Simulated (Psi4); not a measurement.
## AlH₂ClO: excited-state calculation

The run: excited-state calculation of AlH₂ClO, SMILES [OH][AlH][Cl]. Method and program: TDA (LC-wPBE)/6-31+G**, RKS, DKH3 (Psi4 1.11).

The geometry comes from this level: PBE0-D4/def2-TZVP.

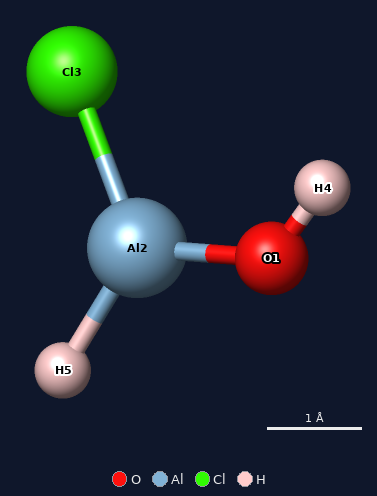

Figure 1. The structure as given in the input (ball-and-stick view, seen at a tilt; atoms are numbered from 1 in the order of the input). Sticks mark near contacts. Bond lengths as drawn: Al–Cl 2.10 Å, Al–H 1.56 Å, Al–O 1.68 Å and H–O 0.96 Å.

Key numbers

| quantity | value |
| --- | --- |
| outcome | converged |
| total energy | −780.495901 hartree |
| basis functions | 75 |
| HOMO | −12.00 eV |
| LUMO | 0.90 eV |
| dipole moment | 0.83 D |
| lowest excitation | 7.57 eV |
| hardware | 1 thread of AMD EPYC (Zen 5), 192 GiB of memory available, shared host |
| wall time | 21 s |
| peak memory | 0.48 GiB |

Settings chosen away from the usual ones: guess set to sadno.

Input file (job.py)
```python
import psi4

psi4.set_memory(1600000000)
psi4.set_num_threads(1)
psi4.core.set_output_file('output.dat', False)

mol = psi4.geometry("""
0 1
O     -1.110100     0.370900    -0.514400
Al     0.431000     0.184900     0.137500
Cl     1.114900    -1.725400     0.662800
H     -1.719500    -0.349100    -0.669500
H      1.333500     1.445000     0.342200
""")

psi4.set_options({
    'basis': '6-31+G**',
    'reference': 'rks',
    'save_jk': True,
    'guess': 'sadno',
    'maxiter': 60,
    'relativistic': 'dkh',
    'dkh_order': 3,
})

from psi4.driver.procrouting.response.scf_response import tdscf_excitations
e, wfn = psi4.energy("lc-wpbe", return_wfn=True)
states = tdscf_excitations(wfn, states=8, tda=True)
for k, s in enumerate(states, 1):
    print(f"root {k}: {s['EXCITATION ENERGY'] * 27.211386:.4f} eV  f = {s['OSCILLATOR STRENGTH (LEN)']:.4f}  {s['SYMMETRY']}")
print('E =', round(e, 9))
```

Run as:
```bash
python job.py
```

Output
```
Relativistic analytic gradients are not implemented yet, re-routing to finite differences.

   => Loading Basis Set <=

    Name: 6-31+G**
    Role: ORBITAL
    Keyword: BASIS

         ---------------------------------------------------------
                                   SCF
                              RKS Reference
                        1 Threads,   1525 MiB Core
         ---------------------------------------------------------

  ==> Geometry <==

    Molecular point group: c1
    Full point group: C1

    Geometry (in Angstrom), charge = 0, multiplicity = 1:

       Center              X                  Y                   Z               Mass
    ------------   -----------------  -----------------  -----------------  -----------------
         O           -1.516183711933     0.975062145347    -0.743632776006    15.994914619570
         AL           0.024916288067     0.789062145347    -0.091732776006    26.981538530000
         CL           0.708816288067    -1.121237854653     0.433567223994    34.968852682000
         H           -2.125583711933     0.255062145347    -0.898732776006     1.007825032230
         H            0.927416288067     2.049162145347     0.112967223994     1.007825032230

  Running in c1 symmetry.

  Rotational constants: A =      0.82803  B =      0.12381  C =      0.10771 [cm^-1]
  Rotational constants: A =  24823.75267  B =   3711.79348  C =   3228.97774 [MHz]
  Nuclear repulsion =  129.301590769676494

  Charge       = 0
  Multiplicity = 1
  Electrons    = 40
  Nalpha       = 20
  Nbeta        = 20

  ==> Algorithm <==

  SCF Algorithm Type is DF.
  DIIS enabled.
  MOM disabled.
  Fractional occupation disabled.
  Guess Type is SADNO.
  Energy threshold   = 1.00e-06
  Density threshold  = 1.00e-06
  Integral threshold = 1.00e-12

  ==> Primary Basis <==

  Basis Set: 6-31+G**
    Blend: 6-31+G**
    Number of shells: 34
    Number of basis functions: 75
    Number of Cartesian functions: 75
    Spherical Harmonics?: false
    Max angular momentum: 2

  ==> DFT Potential <==

   => LibXC <=

    Version 7.1.2

   => Composite Functional: WPBE <=

    PBE SR-XC Functional (HJS Model)

    Deriv               =              1
    GGA                 =           TRUE
    Meta                =          FALSE

    Exchange Hybrid     =          FALSE
    MP2 Hybrid          =          FALSE

   => Exchange Functionals <=

    1.0000   XC_GGA_X_HJS_PBE [omega = 0.4000]

   => Exact (HF) Exchange <=

    1.0000            HF,LR [omega = 0.4000]

   => Correlation Functionals <=

    1.0000     XC_GGA_C_PBE

   => LibXC Density Thresholds  <==

    XC_GGA_C_PBE:  1.00E-12
    XC_GGA_X_HJS_PBE:  5.00E-12

   => Molecular Quadrature <=

    Radial Scheme          =       TREUTLER
    Pruning Scheme         =           NONE
    Nuclear Scheme         =       TREUTLER

    Blocking Scheme        =         OCTREE
    BS radius alpha        =              1
    Pruning alpha          =              1
    Radial Points          =             75
    Spherical Points       =            302
    Total Points           =         109862
    Total Blocks           =            880
    Max Points             =            256
    Max Functions          =             74
    Weights Tolerance      =       1.00E-15

   => Loading Basis Set <=

    Name: (6-31+G** AUX)
    Role: JKFIT
    Keyword: DF_BASIS_SCF

   => Loading Basis Set <=

    Name: (6-31+G** AUX)
    Role: DECON
    Keyword: BASIS_RELATIVISTIC

  ==> Integral Setup <==

  DFHelper Memory: AOs need 0.059 GiB; user supplied 0.920 GiB.
  SCF_SUBTYPE=INCORE selected. In-core MEM_DF algorithm will be used.
  Using in-core AOs.

  ==> MemDFJK: Density-Fitted J/K Matrices <==

    J tasked:                   Yes
    K tasked:                    No
    wK tasked:                  Yes
    Omega:                4.000E-01
    Memory [MiB]:               941
    Algorithm:                 Core
    Schwarz Cutoff:           1E-12
    Mask sparsity (%):       1.2089
    Fitting Condition:        1E-10

   => Auxiliary Basis Set <=

  Basis Set: (6-31+G** AUX)
    Blend: HEAVY-AUG-CC-PVDZ-JKFIT
    Number of shells: 126
    Number of basis functions: 451
    Number of Cartesian functions: 451
    Spherical Harmonics?: false
    Max angular momentum: 3

  Cached 100.0% of DFT collocation blocks in 0.198 [GiB].

    Computing 3-order Douglas-Kroll-Hess integrals.
    Adding Douglas-Kroll-Hess corrections to the potential integrals.
  Minimum eigenvalue in the overlap matrix is 2.1626312933E-03.
  Reciprocal condition number of the overlap matrix is 2.8395973995E-04.
    Using symmetric orthogonalization.

  ==> Pre-Iterations <==

   -------------------------------------------------------
    Irrep   Nso     Nmo     Nalpha   Nbeta   Ndocc  Nsocc
   -------------------------------------------------------
     A         75      75      20      20      20       0
   -------------------------------------------------------
    Total      75      75      20      20      20       0
   -------------------------------------------------------

  ==> Iterations <==

                           Total Energy        Delta E     RMS |[F,P]|

   @DF-RKS iter   1:  -779.93014832838332   -7.79930e+02   1.82025e-02 ADIIS/DIIS
   @DF-RKS iter   2:  -780.46426073378393   -5.34112e-01   3.15774e-03 ADIIS/DIIS
   @DF-RKS iter   3:  -780.49060615267081   -2.63454e-02   1.45515e-03 ADIIS/DIIS
   @DF-RKS iter   4:  -780.49499453057444   -4.38838e-03   6.09856e-04 ADIIS/DIIS
   @DF-RKS iter   5:  -780.49581477974277   -8.20249e-04   1.67371e-04 ADIIS/DIIS
   @DF-RKS iter   6:  -780.49589758745833   -8.28077e-05   2.04093e-05 DIIS
   @DF-RKS iter   7:  -780.49590052175495   -2.93430e-06   6.45092e-06 DIIS
   @DF-RKS iter   8:  -780.49590086161516   -3.39860e-07   1.85039e-06 DIIS
   @DF-RKS iter   9:  -780.49590088524383   -2.36287e-08   3.18831e-07 DIIS
  Energy and wave function converged.

  ==> Post-Iterations <==

   Electrons on quadrature grid:
      Ntotal   =   40.0000133657 ; deviation = 1.337e-05

    Orbital Energies [Eh]
    ---------------------

    Doubly Occupied:

       1A   -101.268432     2A    -55.800903     3A    -19.017412
       4A     -9.460450     5A     -7.222976     6A     -7.218534
       7A     -7.217727     8A     -4.228608     9A     -2.809559
      10A     -2.804030    11A     -2.800338    12A     -1.130100
      13A     -0.965044    14A     -0.654572    15A     -0.547296
      16A     -0.493525    17A     -0.475781    18A     -0.461199
      19A     -0.452114    20A     -0.441115

    Virtual:

      21A      0.032980    22A      0.034999    23A      0.064709
      24A      0.070388    25A      0.094209    26A      0.111908
      27A      0.137695    28A      0.154229    29A      0.159739
      30A      0.164558    31A      0.205713    32A      0.216292
      33A      0.242085    34A      0.267036    35A      0.304287
      36A      0.320661    37A      0.348626    38A      0.369978
      39A      0.401101    40A      0.439433    41A      0.449103
      42A      0.529640    43A      0.611272    44A      0.612063
      45A      0.682866    46A      0.748875    47A      0.757322
      48A      0.803088    49A      0.811099    50A      0.922287
      51A      0.993954    52A      0.999680    53A      1.046774
      54A      1.079852    55A      1.117683    56A      1.262249
      57A      1.279733    58A      1.315536    59A      1.396331
      60A      1.444402    61A      1.652907    62A      1.711546
      63A      1.890319    64A      2.015817    65A      2.164562
      66A      2.243455    67A      2.295334    68A      2.509795
      69A      2.570735    70A      2.708696    71A      2.754127
      72A      2.891122    73A      3.541962    74A      4.278553
      75A      4.398154

    Final Occupation by Irrep:
              A
    DOCC [    20 ]
    NA   [    20 ]
    NB   [    20 ]

  @DF-RKS Final Energy:  -780.49590088524383

   => Energetics <=

    Nuclear Repulsion Energy =            129.3015907696764941
    One-Electron Energy =               -1336.9841555835826057
    Two-Electron Energy =                 474.9257509070603192
    DFT Exchange-Correlation Energy =     -47.7390869783980420
    Empirical Dispersion Energy =           0.0000000000000000
    VV10 Nonlocal Energy =                  0.0000000000000000
    Total Energy =                       -780.4959008852438274

Computation Completed

Properties will be evaluated at   0.000000,   0.000000,   0.000000 [a0]

Properties computed using the SCF density matrix

 Multipole Moments:

 ------------------------------------------------------------------------------------
     Multipole            Electronic (a.u.)      Nuclear  (a.u.)        Total (a.u.)
 ------------------------------------------------------------------------------------

 L = 1.  Multiply by 2.5417464519 to convert [e a0] to [Debye]
 Dipole X            :          1.5009181           -1.8025124           -0.3015943
 Dipole Y            :         -2.4420798            2.4594517            0.0173719
 Dipole Z            :          0.9272374           -1.0520314           -0.1247940
 Magnitude           :                                                    0.3268553

 ------------------------------------------------------------------------------------

	total time  =          4 seconds =       0.07 minutes

******************************************************************************************
**********                               WARNING                                **********
**********       The names of excited state variables changed between 1.5       **********
**********     and 1.6. For a quick solution, remove the symmetry specifier     **********
**********   from the variable name. For full details, see 'Notes on Psivars'   **********
**********                        in the documentation.                         **********
******************************************************************************************

         ---------------------------------------------------------
                         TDSCF excitation energies
         ---------------------------------------------------------

  ==> Options <==

     Residual threshold  : 1.0000e-04
     Initial guess       : denominators
     Reference           : RHF
     Solver type         : TDA (Davidson)

  ==> Requested Excitations <==

      8 singlet states with A symmetry

  ==> Seeking the lowest 8 singlet states with A symmetry

                         Generalized Davidson Solver

  ==> Options <==

    Max number of iterations        = 60
    Eigenvector tolerance           = 1.0000e-04
    Max number of expansion vectors = 1600

  => Iterations <=
                           Max[D[value]]     Max[|R|]   # vectors
  DavidsonSolver iter   1:   3.38046e-01  7.31451e-02     32
  DavidsonSolver iter   2:   1.32480e-02  3.64012e-02     40
  DavidsonSolver iter   3:   2.27793e-03  1.67536e-02     48
  DavidsonSolver iter   4:   4.27468e-04  1.12975e-02     56
  DavidsonSolver iter   5:   1.03890e-04  5.12169e-03     64
  DavidsonSolver iter   6:   2.80453e-05  2.33576e-03     72
  DavidsonSolver iter   7:   7.19704e-06  1.00604e-03     76
  DavidsonSolver iter   8:   8.47009e-07  3.39631e-04     79
  DavidsonSolver iter   9:   1.13769e-07  1.08850e-04     80
  DavidsonSolver iter  10:   1.37290e-08  7.86503e-05     81      Converged

******************************************************************************************
**********                               WARNING                                **********
**********  Length-gauge rotatory strengths are **NOT** gauge-origin invariant  **********
******************************************************************************************

                                    Excitation Energy         Total Energy        Oscillator Strength             Rotatory Strength
     #   Sym: GS->ES (Trans)        au              eV              au          au (length)    au (velocity)    au (length)    au (velocity)
    ---- -------------------- --------------- --------------- --------------- --------------- --------------- --------------- ---------------
     1        A->A (1 A)       0.27815         7.56880        -780.21775       0.0261          0.0089         -0.0001         -0.0001
     2        A->A (1 A)       0.29388         7.99686        -780.20202       0.0004          0.0017         -0.0000          0.0021
     3        A->A (1 A)       0.29401         8.00033        -780.20189       0.0296          0.0534          0.0009         -0.0010
     4        A->A (1 A)       0.29497         8.02648        -780.20093       0.0150          0.0073         -0.0007         -0.0007
     5        A->A (1 A)       0.30712         8.35715        -780.18878       0.0831          0.0720         -0.0001         -0.0002
     6        A->A (1 A)       0.31742         8.63745        -780.17848       0.1815          0.1608          0.0001          0.0001
     7        A->A (1 A)       0.32033         8.71671        -780.17557       0.2176          0.1586         -0.0007         -0.0006
     8        A->A (1 A)       0.32440         8.82743        -780.17150       0.0731          0.0488          0.0015          0.0014

Contributing excitations
Only contributions with abs(coeff) > 1.00e-01 will be printed:

Excited State    1 (1 A):   0.27815 au   163.81 nm f = 0.0261
  Sums of squares: Xssq =  1.000000e+00
     16a  ->  21a     0.148542 ( 2.206%)
     18a  ->  21a    -0.233513 ( 5.453%)
     20a  ->  21a    -0.872018 (76.042%)
     20a  ->  25a    -0.345043 (11.905%)

Excited State    2 (1 A):   0.29388 au   155.04 nm f = 0.0004
  Sums of squares: Xssq =  1.000000e+00
     17a  ->  22a     0.377157 (14.225%)
     17a  ->  23a     0.136075 ( 1.852%)
     17a  ->  26a     0.115467 ( 1.333%)
     18a  ->  21a     0.543253 (29.512%)
     18a  ->  25a     0.210941 ( 4.450%)
     19a  ->  22a     0.587948 (34.568%)
     19a  ->  26a     0.198464 ( 3.939%)
     20a  ->  21a    -0.186419 ( 3.475%)

Excited State    3 (1 A):   0.29401 au   154.97 nm f = 0.0296
  Sums of squares: Xssq =  1.000000e+00
     17a  ->  21a     0.169857 ( 2.885%)
     18a  ->  22a     0.352045 (12.394%)
     18a  ->  26a     0.128137 ( 1.642%)
     19a  ->  21a     0.413106 (17.066%)
     19a  ->  25a     0.157614 ( 2.484%)
     20a  ->  22a    -0.678431 (46.027%)
     20a  ->  23a     0.110981 ( 1.232%)
     20a  ->  24a     0.124310 ( 1.545%)
     20a  ->  26a    -0.244369 ( 5.972%)
     20a  ->  31a    -0.100652 ( 1.013%)

Excited State    4 (1 A):   0.29497 au   154.47 nm f = 0.0150
  Sums of squares: Xssq =  1.000000e+00
     17a  ->  22a     0.161215 ( 2.599%)
     17a  ->  23a     0.115523 ( 1.335%)
     18a  ->  21a    -0.683968 (46.781%)
     18a  ->  25a    -0.271734 ( 7.384%)
     19a  ->  22a     0.545048 (29.708%)
     19a  ->  26a     0.205442 ( 4.221%)
     20a  ->  21a     0.163211 ( 2.664%)

Excited State    5 (1 A):   0.30712 au   148.36 nm f = 0.0831
  Sums of squares: Xssq =  1.000000e+00
     16a  ->  22a    -0.162339 ( 2.635%)
     18a  ->  22a    -0.125328 ( 1.571%)
     19a  ->  21a    -0.707276 (50.024%)
     19a  ->  25a    -0.267975 ( 7.181%)
     20a  ->  22a    -0.453496 (20.566%)
     20a  ->  23a     0.214160 ( 4.586%)
     20a  ->  24a     0.149941 ( 2.248%)
     20a  ->  26a    -0.159922 ( 2.557%)
     20a  ->  28a     0.139892 ( 1.957%)

Excited State    6 (1 A):   0.31742 au   143.54 nm f = 0.1815
  Sums of squares: Xssq =  1.000000e+00
     16a  ->  21a     0.257588 ( 6.635%)
     16a  ->  25a     0.104529 ( 1.093%)
     17a  ->  22a    -0.707555 (50.063%)
     17a  ->  26a    -0.210557 ( 4.433%)
     18a  ->  21a     0.168031 ( 2.823%)
     19a  ->  22a     0.323567 (10.470%)
     19a  ->  23a    -0.305439 ( 9.329%)
     19a  ->  24a    -0.177314 ( 3.144%)
     19a  ->  26a     0.175456 ( 3.078%)
     19a  ->  28a    -0.133457 ( 1.781%)

Excited State    7 (1 A):   0.32033 au   142.24 nm f = 0.2176
  Sums of squares: Xssq =  1.000000e+00
     16a  ->  22a     0.528931 (27.977%)
     16a  ->  26a     0.125627 ( 1.578%)
     16a  ->  32a     0.103032 ( 1.062%)
     17a  ->  21a     0.131526 ( 1.730%)
     18a  ->  22a     0.571630 (32.676%)
     18a  ->  23a     0.164501 ( 2.706%)
     18a  ->  26a     0.124709 ( 1.555%)
     18a  ->  28a     0.120816 ( 1.460%)
     19a  ->  21a    -0.348957 (12.177%)
     19a  ->  25a    -0.148278 ( 2.199%)
     20a  ->  22a     0.165879 ( 2.752%)
     20a  ->  23a    -0.110501 ( 1.221%)
     20a  ->  24a    -0.101361 ( 1.027%)
     20a  ->  26a     0.101260 ( 1.025%)

Excited State    8 (1 A):   0.32440 au   140.45 nm f = 0.0731
  Sums of squares: Xssq =  1.000000e+00
     16a  ->  21a    -0.866629 (75.105%)
     16a  ->  25a    -0.340422 (11.589%)
     17a  ->  22a    -0.239525 ( 5.737%)
     20a  ->  21a    -0.120540 ( 1.453%)

******************************************************************************************
**********                               WARNING                                **********
**********       The names of excited state variables changed between 1.5       **********
**********     and 1.6. For a quick solution, remove the symmetry specifier     **********
**********   from the variable name. For full details, see 'Notes on Psivars'   **********
**********                        in the documentation.                         **********
******************************************************************************************
```

Standard output
```
root 1: 7.5688 eV  f = 0.0261  A
root 2: 7.9969 eV  f = 0.0004  A
root 3: 8.0003 eV  f = 0.0296  A
root 4: 8.0265 eV  f = 0.0150  A
root 5: 8.3571 eV  f = 0.0831  A
root 6: 8.6374 eV  f = 0.1815  A
root 7: 8.7167 eV  f = 0.2176  A
root 8: 8.8274 eV  f = 0.0731  A
E = -780.495900885
```

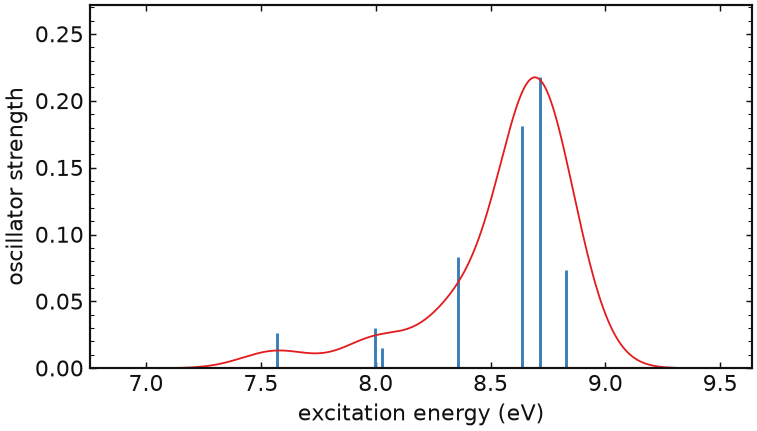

Figure 2. Computed excitations as sticks (degenerate states added up, dark ones marked on the axis), with a Gaussian envelope of 0.35 eV full width at half maximum, scaled to the tallest. Of the 8 states the lowest lies at 7.57 eV (f = 0.026); the strongest line is at 8.72 eV, or 142 nm (f = 0.218).

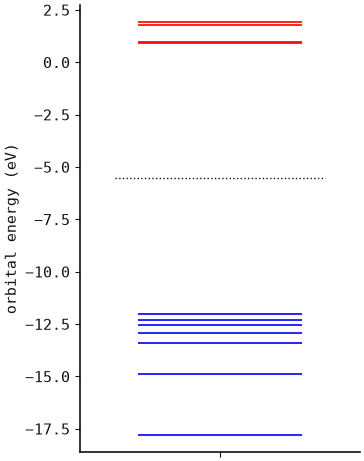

Figure 3. Orbital energies near the frontier; the dotted line parts filled from empty levels, and levels within 0.02 eV of each other stand side by side. Highest filled −12.00 eV, lowest empty 0.90 eV, 12.90 eV apart.
